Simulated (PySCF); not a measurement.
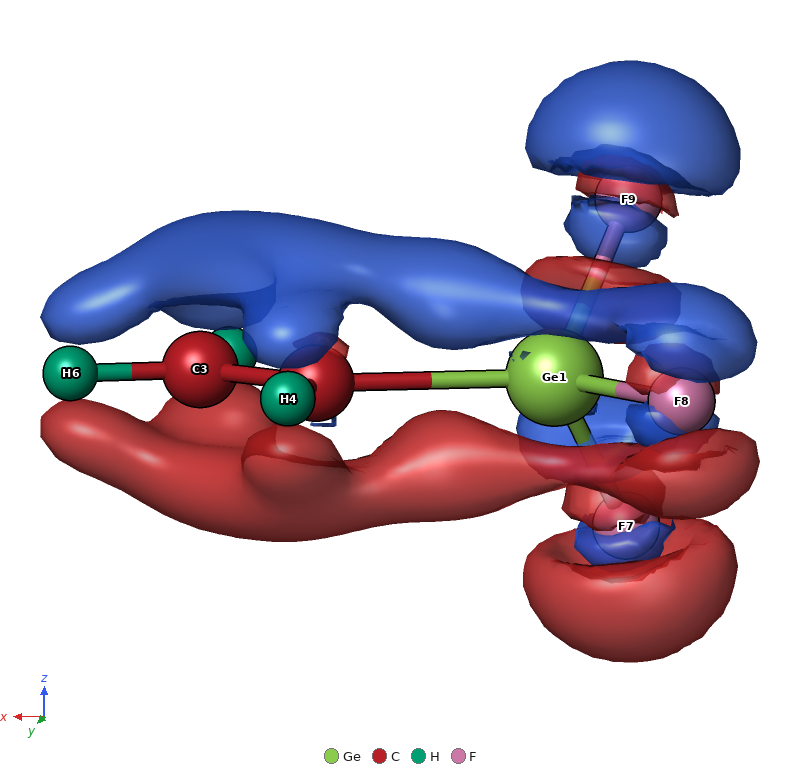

*Ge(vinyl)F3 (C2H3F3Ge). Change of the electron density in a uniform field of 0.41 V/Å, surfaces at ±0.003 e/Å³ (blue: gain, red: loss).*

PySCF calculation, TPSSh/cc-pVTZ, gas phase; geometry: GFN2-xTB. No frequency check shows the geometry to be a minimum. A basis without diffuse functions makes polarisabilities too small. GFN2-xTB bond lengths at metals and heavier atoms can be off by up to 0.1 Å and shapes distorted, which carries into these values.

Cartesian coordinates (Å):

```
Ge1     -0.2433    0.0455    0.0003
C2       1.6224    0.6667    0.0032
C3       2.6520   -0.1584    0.0022
H4       1.7325    1.7407    0.0039
H5       2.5313   -1.2297    0.0013
H6       3.6640    0.2163    0.0019
F7      -0.7137   -0.9670   -1.3178
F8      -1.4137    1.3094   -0.0284
F9      -0.7381   -0.9240    1.3408
```

The field was applied in both directions; the picture shows the one opposite to the script's first.

### Along which Cartesian direction does the field point?

Along −z: electrons gather on the +z side, against the field.

### What dipole is induced, and what polarisability does it imply?

The induced dipole is 0.72 D (along the field); α along this axis, from the fields in both directions, is 36 bohr³ (5.3 Å³).

Cost of the run: 3.6 min on 1 thread of Arm Neoverse V2, on a shared host, peak memory 1.3 GiB.
